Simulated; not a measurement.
# Mg2Al5: what a guessed cell relaxes into, part 2 of 3

The task: take a trial cell of Mg2Al5 to zero force and stress.

DFT PBE, scalar-relativistic, plane waves, PAW. The steps go on from the part before.

### 3 Rough relaxation on the coarse mesh

The input, input.yaml:

```yaml
crystal:
  lattice:
    - [3.99984947, 0.0, 0.0]
    - [0.0, 3.99984947, 0.0]
    - [0.0, 0.0, 8.42295288]
  atoms:
    - { symbol: Mg, position: [0.0, 0.0, 0.67782139] }
    - { symbol: Mg, position: [0.0, 0.0, 0.32217861] }
    - { symbol: Al, position: [0.75392409, 0.75392409, 0.5] }
    - { symbol: Al, position: [0.24607591, 0.24607591, 0.5] }
    - { symbol: Al, position: [0.24607591, 0.75392409, 0.5] }
    - { symbol: Al, position: [0.75392409, 0.24607591, 0.5] }
    - { symbol: Al, position: [0.0, 0.0, 0.0] }
basis:
  ecutwfc: 420
kpoints:
  mp_grid: { grid: [4, 4, 2] }
hamiltonian:
  xc: pbe
scf:
  occupations: { method: gaussian, width: 0.1 }
  lower_state_search: "off"
output:
  forces: true
  stress: true
  eigenvalues: true
relax:
  adjacent_minimum: "off"
  f_tol: 0.04
  max_steps: 70
  cell: { stress_tol: 0.4 }
```

Launch:

```sh
dft run input.yaml --threads 1 --pin off --max-ram 2560MiB --backend cpu --events-out ev --progress --plain --runs-dir out
```

What it wrote:

```text
Warning: RAYON_NUM_THREADS=1 ignored (pool sized by the plan → 1); use --threads N
Engine: dft, x86_64-unknown-linux-gnu
Pseudopotentials: kind: paw
Pseudopotential: Mg, paw, valence charge 10, recommended cutoff 420 eV (normal), Mg.paw
Pseudopotential: Al, paw, valence charge 3, recommended cutoff 420 eV (normal), Al.paw
Functional definition: PBE
  parameter kappa = 0.804
  parameter beta = 0.06672455060314922
  exchange = pbe_x(kappa = kappa, mu = beta*pi^2/3)
  correlation = pbe_c(beta = beta)
Crystal: 7 atoms, lattice volume = 134.757 Å³
Basis set: ecut = 420 eV, 2645 PW (Γ), exchange–correlation on 54×54×120 points (8 copies of the dense FFT grid, shifted against one another)
Bands: 25, of which v1, the nominal top of the filled ones, is band 18 counted from 1 (17 counted from 0)
Symmetry: 16 space group operations
Space group: P4/mmm (ITA 123), of the structure as read, at distance tolerance 5.1e-5 Å
k-points: 12 of 32
Non-local potential: Mg, projectors of the file, l = 0: 3, l = 1: 2, l = 2: 1
Non-local potential: Al, projectors of the file, l = 0: 2, l = 1: 2, l = 2: 1
PAW form: soft (Blöchl's): semilocal exchange-correlation on the pseudo side does not see the compensation charge
PAW one-centre angular grid: Mg, 110 points (default); XC on 64 Gauss nodes
PAW one-centre angular grid: Al, 110 points (default); XC on 64 Gauss nodes
Initial density: superposition of atomic densities (neutral atoms: chi_scale 0, normalization atom), corrected by the library's trained network
Initial wavefunctions: pseudopotential atomic-orbital guess
Functional: x = pbe(κ = 0.804, μ = 0.2195149727645171), c = pbe(β = 0.06672455060314922)
SCF iter   1: F=—  HF=-6503.134426 eV  |F-HF|=—  |Δ(HF+E_count)|=         —  Δρ=1.73e-2  dr2=4.85e0  ethr=1.77e-3  ⟨swp⟩=10.1  Hψ=1983  notcnv=0
preconditioner: auto → LDOS  [metal: Δε(μ)=0.019 eV  Ē_g=7.266 eV  σ=0.100 eV  W_gap=0.11  n_scr=24 (ndim 8)  ℏωp=13.9 eV  f_vac=0.019  D(μ)=5.38/eV (n_scr^D=46)  β→1.0]
SCF iter   2: F=—  HF=-6502.741630 eV  |F-HF|=—  |Δ(HF+E_count)|=   3.93e-1  Δρ=7.48e-3  dr2=1.62e-1  ethr=1.77e-3  ⟨swp⟩=2.7  Hψ=470  notcnv=0  defer=28
SCF iter   3: F=—  HF=-6502.731153 eV  |F-HF|=—  |Δ(HF+E_count)|=   1.05e-2  Δρ=2.05e-3  dr2=2.20e-2  ethr=4.62e-4  ⟨swp⟩=2.7  Hψ=464  notcnv=0  defer=26
SCF iter   4: F=—  HF=-6502.729951 eV  |F-HF|=—  |Δ(HF+E_count)|=   1.20e-3  Δρ=6.85e-4  dr2=8.17e-4  ethr=6.27e-5  ⟨swp⟩=2.0  Hψ=337  notcnv=0  defer=26
SCF iter   5: F=—  HF=-6502.729834 eV  |F-HF|=—  |Δ(HF+E_count)|=   1.17e-4  Δρ=2.38e-4  dr2=2.24e-4  ethr=2.33e-6  ⟨swp⟩=2.3  Hψ=492  notcnv=0  defer=23
SCF iter   6: F=—  HF=-6502.729825 eV  |F-HF|=—  |Δ(HF+E_count)|=   9.40e-6  Δρ=7.59e-5  dr2=1.73e-5  ethr=6.40e-7  ⟨swp⟩=2.2  Hψ=349  notcnv=0  defer=23
SCF iter   7: F=—  HF=-6502.729935 eV  |F-HF|=—  |Δ(HF+E_count)|=   1.10e-4  Δρ=2.01e-5  dr2=1.63e-6  ethr=4.95e-8  ⟨swp⟩=2.0  Hψ=361  notcnv=0  defer=23
SCF iter   8: F=—  HF=-6502.729935 eV  |F-HF|=—  |Δ(HF+E_count)|=   1.54e-7  Δρ=5.63e-6  dr2=1.34e-7  ethr=4.66e-9  ⟨swp⟩=2.3  Hψ=371  notcnv=0  defer=23
SCF iter   9: F=-6502.729935 eV  HF=-6502.729935 eV  |F-HF|=5.35e-9  |Δ(HF+E_count)|=   2.63e-9  Δρ=1.69e-6  dr2=9.94e-9  ethr=2.86e-10  ⟨swp⟩=12.4  Hψ=1561  notcnv=0
SCF 1 converged in 9 iterations: F = -6502.729935 eV  dr2 = 9.94e-9
relax step   1: F+E_penalty+E_count = -6502.72993500 eV  Δ(F+E_penalty+E_count) = +0.000e0 eV  max|allowed force component| = 1.820e1 eV/Å  Δτ_max = 0.0000 Å  P = +84.194 GPa  Ω = 134.757 Å³  (9 SCF iters, dr2 threshold 1.00e-7 eV, accepted)
Crystal: 7 atoms, lattice volume = 151.743 Å³
Basis set: ecut = 420 eV, 2945 PW (Γ), exchange–correlation on 54×54×120 points (8 copies of the dense FFT grid, shifted against one another)
Initial density: handed on by an earlier stage of this run
Initial wavefunctions: those handed on with the density
SCF iter   1: F=—  HF=-6516.536866 eV  |F-HF|=—  |Δ(HF+E_count)|=         —  Δρ=2.70e-2  dr2=8.76e0  ethr=3.10e-3  ⟨swp⟩=7.8  Hψ=1489  notcnv=0
preconditioner: auto → LDOS  [metal: Δε(μ)=0.015 eV  Ē_g=6.461 eV  σ=0.100 eV  W_gap=0.09  n_scr=28 (ndim 8)  ℏωp=13.1 eV  f_vac=0.034  D(μ)=5.06/eV (n_scr^D=38)  β→1.0]
SCF iter   2: F=—  HF=-6515.358357 eV  |F-HF|=—  |Δ(HF+E_count)|=    1.18e0  Δρ=1.52e-2  dr2=5.88e-1  ethr=3.10e-3  ⟨swp⟩=3.4  Hψ=680  notcnv=0  defer=26
SCF iter   3: F=—  HF=-6515.276160 eV  |F-HF|=—  |Δ(HF+E_count)|=   8.22e-2  Δρ=6.51e-3  dr2=5.67e-1  ethr=1.68e-3  ⟨swp⟩=2.7  Hψ=578  notcnv=0  defer=20
SCF iter   4: F=—  HF=-6515.240493 eV  |F-HF|=—  |Δ(HF+E_count)|=   3.57e-2  Δρ=1.88e-3  dr2=9.37e-3  ethr=1.62e-3  ⟨swp⟩=1.4  Hψ=285  notcnv=0  defer=20
SCF iter   5: F=—  HF=-6515.241074 eV  |F-HF|=—  |Δ(HF+E_count)|=   5.82e-4  Δρ=7.60e-4  dr2=2.44e-3  ethr=2.68e-5  ⟨swp⟩=2.1  Hψ=413  notcnv=0  defer=20
SCF iter   6: F=—  HF=-6515.241158 eV  |F-HF|=—  |Δ(HF+E_count)|=   8.35e-5  Δρ=4.33e-4  dr2=4.41e-4  ethr=6.96e-6  ⟨swp⟩=1.0  Hψ=278  notcnv=0  defer=20
SCF iter   7: F=—  HF=-6515.241697 eV  |F-HF|=—  |Δ(HF+E_count)|=   5.39e-4  Δρ=2.05e-4  dr2=2.44e-4  ethr=1.26e-6  ⟨swp⟩=1.9  Hψ=341  notcnv=0  defer=20
SCF iter   8: F=—  HF=-6515.241694 eV  |F-HF|=—  |Δ(HF+E_count)|=   2.77e-6  Δρ=9.83e-5  dr2=2.80e-5  ethr=6.97e-7  ⟨swp⟩=1.1  Hψ=279  notcnv=0  defer=20
SCF iter   9: F=—  HF=-6515.241693 eV  |F-HF|=—  |Δ(HF+E_count)|=   1.08e-6  Δρ=4.67e-5  dr2=1.35e-5  ethr=8.00e-8  ⟨swp⟩=2.1  Hψ=346  notcnv=0  defer=20
SCF iter  10: F=-6515.241692 eV  HF=-6515.241693 eV  |F-HF|=2.44e-7  |Δ(HF+E_count)|=   6.48e-7  Δρ=8.96e-6  dr2=3.58e-7  ethr=2.00e-9  ⟨swp⟩=11.9  Hψ=1678  notcnv=0
SCF 2 converged in 10 iterations: F = -6515.241692 eV  dr2 = 3.58e-7
relax step   2: F+E_penalty+E_count = -6515.24169230 eV  Δ(F+E_penalty+E_count) = -1.251e1 eV  max|allowed force component| = 8.963e0 eV/Å  Δτ_max = 0.1682 Å  P = +49.364 GPa  Ω = 151.743 Å³  energy of the carried Pulay correction = -4.194e-3 eV  (10 SCF iters, dr2 threshold 7.00e-7 eV, accepted)
Crystal: 7 atoms, lattice volume = 172.054 Å³
Basis set: ecut = 420 eV, 3373 PW (Γ), exchange–correlation on 54×54×120 points (8 copies of the dense FFT grid, shifted against one another)
SCF iter   1: F=—  HF=-6522.492863 eV  |F-HF|=—  |Δ(HF+E_count)|=         —  Δρ=1.73e-2  dr2=5.52e0  ethr=3.10e-3  ⟨swp⟩=7.9  Hψ=1524  notcnv=0
preconditioner: auto → LDOS  [metal: Δε(μ)=0.046 eV  Ē_g=6.089 eV  σ=0.100 eV  W_gap=0.25  n_scr=28 (ndim 8)  ℏωp=12.3 eV  f_vac=0.055  D(μ)=3.98/eV (n_scr^D=28)  β→1.0]
SCF iter   2: F=—  HF=-6521.911612 eV  |F-HF|=—  |Δ(HF+E_count)|=   5.81e-1  Δρ=1.19e-2  dr2=1.28e0  ethr=3.10e-3  ⟨swp⟩=2.9  Hψ=602  notcnv=0  defer=25
SCF iter   3: F=—  HF=-6521.810784 eV  |F-HF|=—  |Δ(HF+E_count)|=   1.01e-1  Δρ=3.38e-3  dr2=1.60e-1  ethr=3.10e-3  ⟨swp⟩=2.2  Hψ=483  notcnv=0  defer=20
SCF iter   4: F=—  HF=-6521.801507 eV  |F-HF|=—  |Δ(HF+E_count)|=   9.28e-3  Δρ=8.17e-4  dr2=2.89e-3  ethr=4.57e-4  ⟨swp⟩=1.2  Hψ=282  notcnv=0  defer=20
SCF iter   5: F=—  HF=-6521.801480 eV  |F-HF|=—  |Δ(HF+E_count)|=   2.67e-5  Δρ=2.86e-4  dr2=5.73e-4  ethr=8.26e-6  ⟨swp⟩=2.0  Hψ=373  notcnv=0  defer=20
SCF iter   6: F=—  HF=-6521.801985 eV  |F-HF|=—  |Δ(HF+E_count)|=   5.05e-4  Δρ=8.57e-5  dr2=3.27e-5  ethr=1.64e-6  ⟨swp⟩=1.7  Hψ=327  notcnv=0  defer=20
SCF iter   7: F=—  HF=-6521.801992 eV  |F-HF|=—  |Δ(HF+E_count)|=   6.46e-6  Δρ=2.22e-5  dr2=1.67e-6  ethr=9.35e-8  ⟨swp⟩=2.0  Hψ=376  notcnv=0  defer=20
SCF iter   8: F=-6521.801993 eV  HF=-6521.801993 eV  |F-HF|=3.60e-7  |Δ(HF+E_count)|=   1.22e-6  Δρ=8.13e-6  dr2=5.06e-7  ethr=2.00e-9  ⟨swp⟩=12.3  Hψ=1519  notcnv=0
SCF 3 converged in 8 iterations: F = -6521.801993 eV  dr2 = 5.06e-7
relax step   3: F+E_penalty+E_count = -6521.80199267 eV  Δ(F+E_penalty+E_count) = -6.560e0 eV  max|allowed force component| = 4.363e0 eV/Å  Δτ_max = 0.1199 Å  P = +28.935 GPa  Ω = 172.054 Å³  energy of the carried Pulay correction = -8.603e-3 eV  (8 SCF iters, dr2 threshold 7.00e-7 eV, accepted)
[... from here on, the SCF cycles and remarks between the steps are left out ...]
relax step   4: F+E_penalty+E_count = -6525.46538624 eV  Δ(F+E_penalty+E_count) = -3.663e0 eV  max|allowed force component| = 1.780e0 eV/Å  Δτ_max = 0.0861 Å  P = +16.258 GPa  Ω = 194.233 Å³  energy of the carried Pulay correction = -1.281e-2 eV  (7 SCF iters, dr2 threshold 7.00e-7 eV, accepted)
relax step   5: F+E_penalty+E_count = -6527.42813623 eV  Δ(F+E_penalty+E_count) = -1.963e0 eV  max|allowed force component| = 1.021e0 eV/Å  Δτ_max = 0.0052 Å  P = +7.988 GPa  Ω = 220.893 Å³  energy of the carried Pulay correction = -1.719e-2 eV  (7 SCF iters, dr2 threshold 7.00e-7 eV, accepted)
relax step   6: F+E_penalty+E_count = -6528.34829066 eV  Δ(F+E_penalty+E_count) = -9.202e-1 eV  max|allowed force component| = 4.082e-1 eV/Å  Δτ_max = 0.0175 Å  P = +3.357 GPa  Ω = 244.348 Å³  energy of the carried Pulay correction = -2.055e-2 eV  (6 SCF iters, dr2 threshold 7.00e-7 eV, accepted)
relax step   7: F+E_penalty+E_count = -6528.66979786 eV  Δ(F+E_penalty+E_count) = -3.215e-1 eV  max|allowed force component| = 2.286e-1 eV/Å  Δτ_max = 0.0275 Å  P = +0.749 GPa  Ω = 260.752 Å³  energy of the carried Pulay correction = -2.268e-2 eV  (6 SCF iters, dr2 threshold 7.00e-7 eV, accepted)
relax step   8: F+E_penalty+E_count = -6528.69240070 eV  Δ(F+E_penalty+E_count) = -2.260e-2 eV  max|allowed force component| = 1.715e-2 eV/Å  Δτ_max = 0.0124 Å  P = -0.059 GPa  Ω = 266.757 Å³  energy of the carried Pulay correction = -2.342e-2 eV  (5 SCF iters, dr2 threshold 7.00e-7 eV, accepted)
relax step   9: F+E_penalty+E_count = -6529.29478683 eV  Δ(F+E_penalty+E_count) = -6.024e-1 eV  max|allowed force component| = 2.143e-2 eV/Å  Δτ_max = 0.0000 Å  P = +1.728 GPa  Ω = 266.757 Å³  stress off target by 2.12e0 GPa  SCF on the basis re-selected at this cell (its energy is not comparable with the rows above)  (7 SCF iters)
relax step  10: F+E_penalty+E_count = -6529.39753893 eV  Δ(F+E_penalty+E_count) = -1.028e-1 eV  max|allowed force component| = 6.895e-2 eV/Å  Δτ_max = 0.0067 Å  P = +0.486 GPa  Ω = 280.249 Å³  energy of the carried Pulay correction = -1.605e-3 eV  (6 SCF iters, dr2 threshold 7.00e-7 eV, accepted)
relax step  11: F+E_penalty+E_count = -6529.41089383 eV  Δ(F+E_penalty+E_count) = -1.335e-2 eV  max|allowed force component| = 3.156e-3 eV/Å  Δτ_max = 0.0199 Å  P = +0.015 GPa  Ω = 286.836 Å³  energy of the carried Pulay correction = -2.684e-3 eV  (5 SCF iters, dr2 threshold 7.00e-7 eV, accepted)
Basis set: ecut = 420 eV, 5589 PW (Γ), exchange–correlation on 80×80×144 points (8 copies of the dense FFT grid, shifted against one another)
iter 1 solved again at ethr=7.86e-7 eV; its pass at ethr=3.10e-3 eV (dr2=2.75e-4 eV) is discarded
SCF iter   1: F=—  HF=-6529.413248 eV  |F-HF|=—  |Δ(HF+E_count)|=         —  Δρ=4.70e-5  dr2=1.13e-6  ethr=7.86e-7  ⟨swp⟩=3.3  Hψ=2378  notcnv=0
preconditioner: auto → LDOS  [metal: Δε(μ)=0.017 eV  Ē_g=4.754 eV  σ=0.100 eV  W_gap=0.10  n_scr=38 (ndim 8)  ℏωp=9.6 eV  f_vac=0.158  D(μ)=6.68/eV (n_scr^D=38)  β→1.0]
SCF iter   2: F=—  HF=-6529.413754 eV  |F-HF|=—  |Δ(HF+E_count)|=   5.06e-4  Δρ=6.17e-6  dr2=9.64e-7  ethr=3.21e-9  ⟨swp⟩=3.1  Hψ=514  notcnv=0
SCF iter   3: F=—  HF=-6529.413754 eV  |F-HF|=—  |Δ(HF+E_count)|=   1.16e-7  Δρ=2.69e-6  dr2=1.99e-7  ethr=2.75e-9  ⟨swp⟩=1.6  Hψ=307  notcnv=0
SCF iter   4: F=—  HF=-6529.413754 eV  |F-HF|=—  |Δ(HF+E_count)|=   2.61e-7  Δρ=1.03e-6  dr2=9.40e-9  ethr=5.69e-10  ⟨swp⟩=2.2  Hψ=381  notcnv=0
SCF iter   5: F=-6529.413754 eV  HF=-6529.413754 eV  |F-HF|=3.41e-9  |Δ(HF+E_count)|=   1.64e-9  Δρ=3.75e-7  dr2=1.45e-9  ethr=1.28e-11  ⟨swp⟩=7.7  Hψ=1223  notcnv=0
SCF 12 converged in 5 iterations: F = -6529.413754 eV  dr2 = 1.45e-9
relax step  12: F+E_penalty+E_count = -6529.41375412 eV  Δ(F+E_penalty+E_count) = -2.860e-3 eV  max|allowed force component| = 3.180e-3 eV/Å  Δτ_max = 0.0000 Å  P = +0.015 GPa  Ω = 286.836 Å³  stress off target by 3.22e-2 GPa  SCF on the basis re-selected at this cell (its energy is not comparable with the rows above)  (5 SCF iters)
basis re-selected at this cell: Δ(F+E_penalty+E_count) = -2.860e-3 eV, ΔP = +0.000 GPa vs the last step (what re-selecting the basis moved, of the pressure what is left beyond the Pulay correction that the steps carried, after the strain that the cell walked since its last selection, with what the two solves' SCF thresholds leave and, on support functions, any second-order correction that the steps lacked; it is no measure of the basis error at this ecutwfc). The dense FFT grid was sized anew with the basis: this SCF ran on 40×40×72 points, the steps before it on 36×36×72, so part of this shift can come from that change (see relax.cell in the input reference). This SCF's stress stands 3.22e-2 GPa from its target on what of the cell is left free (relax.cell.stress_tol is 4.00e-1 GPa) and its largest allowed force component is 3.18e-3 eV/Å (relax.f_tol is 4.00e-2 eV/Å): within both
SCF converged after 5 iterations
Free energy (F): -6529.413754 eV
Harris-Foulkes:  -6529.413754 eV  (|F-HF|=3.41e-9)
Internal energy: -6529.380371 eV  (E = F + TS)
E sigma→0 (E₀):  -6529.397063 eV
Entropy (-TS):   -0.033383 eV (-4.769 meV/atom)
Fermi energy:    1.167852 eV
--- Per-component energies (eV) ---
  E_band       = -835.770351
  E_kinetic    = 247.642179
  E_local      = -4709.863501  (includes V_loc(G=0)·N_el)
  E_nonlocal   = 247.506421
  E_hartree    = 1828.875007
  E_xc         = -244.641527
  E_vxc        = -203.286634  (∫ρ·V_xc dr)
  E_paw        = -2922.043905  (= ΣΔE_a)
  E_vpaw       = -75.518631  (= ΣTr[D̂ρ^β])
  E_aug_tail   = -0.000016  (compensation charges beyond the density's cutoff)
  E_ewald      = -976.855028
  E_smearing   = -0.033383  (= −TS)
  E_closure    = 0.000000  (closes the sum)
  Σ components = -6529.413754   (vs F -6529.413754, Δ=0.00e0)
--- Forces (eV/Å), atoms counted from 1 ---
  atom   1  Mg     0.00000000     0.00000000     0.00318030
  atom   2  Mg     0.00000000     0.00000000    -0.00318030
  atom   3  Al     0.00007496     0.00007496     0.00000000
  atom   4  Al    -0.00007496    -0.00007496     0.00000000
  atom   5  Al    -0.00007496     0.00007496     0.00000000
  atom   6  Al     0.00007496    -0.00007496     0.00000000
  atom   7  Al     0.00000000    -0.00000000     0.00000000
  max |Σ_I F_I| component: 2.60e-18 eV/Å
--- Stress (GPa, compression-positive) ---
        0.032187       0.000000       0.000000
        0.000000       0.032187       0.000000
        0.000000       0.000000      -0.019642
  P = ⅓ Tr σ = 0.0149 GPa (0.149 kbar)
--- Band table (eV; the first three rows and the last of 12) ---
  k-point 0: bands = ["-74.8688", "-74.8688", "-41.6507", "-41.6507", "-41.6507", "-41.6507", "-41.5721", "-41.5719", "-6.9134", "-3.6762", "-2.2701", "-2.1134", "-2.1134", "-2.0641", "-1.4163", "0.5683", "1.9343", "1.9343", "2.2151", "2.2151", "2.2509", "2.3663", "2.3663", "3.6876", "3.9160"]
  k-point 1: bands = ["-74.8688", "-74.8688", "-41.6507", "-41.6507", "-41.6507", "-41.6507", "-41.5721", "-41.5719", "-6.9098", "-3.8009", "-2.1321", "-2.1119", "-2.1119", "-1.6626", "-1.4160", "-0.4547", "1.8324", "1.8324", "1.9590", "1.9590", "2.9751", "2.9751", "3.5745", "3.6900", "4.0323"]
  k-point 2: bands = ["-74.8688", "-74.8688", "-41.6507", "-41.6507", "-41.6507", "-41.6507", "-41.5721", "-41.5719", "-6.6069", "-4.1080", "-3.5589", "-2.0493", "-1.8128", "-1.4657", "0.5111", "0.6061", "0.6517", "0.8637", "1.1500", "1.5674", "2.4164", "2.4425", "2.5449", "4.4471", "5.1862"]
  k-point 11: bands = ["-74.8688", "-74.8688", "-41.6507", "-41.6507", "-41.6507", "-41.6507", "-41.5721", "-41.5719", "-4.9733", "-4.2136", "-4.2136", "-4.1203", "-3.4603", "-0.4268", "-0.0443", "0.5143", "0.5143", "1.6638", "1.9116", "1.9116", "3.3994", "3.3994", "4.2632", "4.2632", "4.3904"]
--- Relaxed structure (10 steps of the walk, 10 accepted, 2 SCFs on fresh bases) ---
  F+E_penalty+E_count = -6529.41375412 eV   max|allowed force component| = 3.180e-3 eV/Å   (the final SCF, on the basis selected at the relaxed cell)
  cell:  # Å, volume = 286.8355 Å³
    - [5.393185788927968, -1.5025660702690498e-33, 0.0]
    - [-1.5025660702690498e-33, 5.393185788927968, 0.0]
    - [0.0, 0.0, 9.861482541411855]
  atoms:
    - { symbol: Mg, position: [2.4589081760344293e-19, 9.680740850527958e-22, 0.721828315048457] }
    - { symbol: Mg, position: [2.458908176034425e-19, 9.680740850527838e-22, 0.27817168495154276] }
    - { symbol: Al, position: [0.7450551520534976, 0.7450551520534976, 0.5] }
    - { symbol: Al, position: [0.25494484794650235, 0.25494484794650235, 0.5] }
    - { symbol: Al, position: [0.25494484794650235, 0.7450551520534976, 0.5] }
    - { symbol: Al, position: [0.7450551520534976, 0.25494484794650235, 0.5] }
    - { symbol: Al, position: [2.4589081760344216e-19, 9.680740850529826e-22, -1.7653023324897772e-19] }
```

Wall time 35 s (1 thread of Intel Xeon at 2.60GHz (Ice Lake), shared host); peak memory 0.53 GiB.

Step by step:

| step | energy from step 1 (eV/cell) | largest force component (eV/Å) | pressure (GPa) | volume (Å³) |
| --- | --- | --- | --- | --- |
| 1 | 0.0000 | 18.2016 | 84.19 | 134.76 |
| 2 | -12.5118 | 8.9627 | 49.36 | 151.74 |
| 3 | -19.0721 | 4.3635 | 28.93 | 172.05 |
| 4 | -22.7355 | 1.7801 | 16.26 | 194.23 |
| 5 | -24.6982 | 1.0206 | 7.99 | 220.89 |
| 6 | -25.6184 | 0.4082 | 3.36 | 244.35 |
| 7 | -25.9399 | 0.2286 | 0.75 | 260.75 |
| 8 | -25.9625 | 0.0171 | -0.06 | 266.76 |
| 9 | -26.5649 | 0.0214 | 1.73 | 266.76 |
| 10 | -26.6676 | 0.0689 | 0.49 | 280.25 |
| 11 | -26.6810 | 0.0032 | 0.01 | 286.84 |
| 12 | -26.6838 | 0.0032 | 0.01 | 286.84 |

Step 1 is the start. Steps 9, 12 each repeat the geometry before them on a plane-wave basis chosen anew, so the energy can jump there without any move.

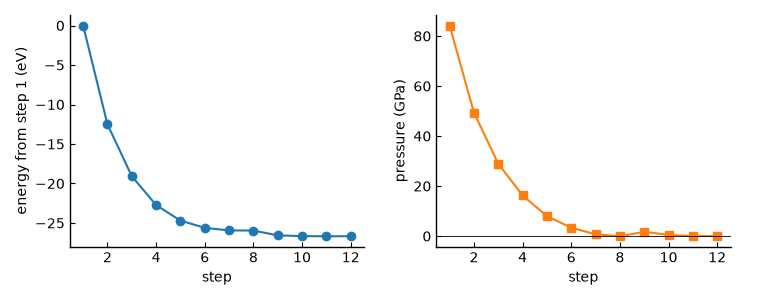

Energy and pressure along the relaxation.

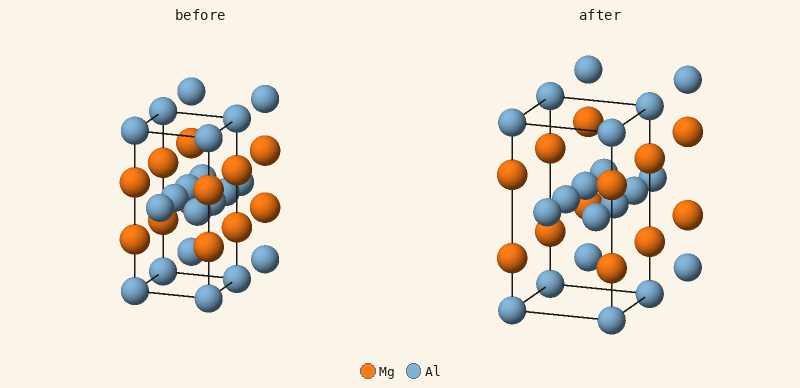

The structure before (left) and after (right) the relaxation, drawn at the same scale.

|  | before | after | change |
| --- | --- | --- | --- |
| a (Å) | 4.000 | 5.393 | +34.8 % |
| b (Å) | 4.000 | 5.393 | +34.8 % |
| c (Å) | 8.423 | 9.861 | +17.1 % |
| volume (Å³/atom) | 19.25 | 40.98 | +112.9 % |
| shortest distance (Å) | 1.969 | 2.643 | +34.3 % |
| space group (0.01 Å) | P4/mmm | P4/mmm | same |

The run keeps the 16 symmetry operations of the start, so it could not have lowered the symmetry.

[end of part 2 of 3]
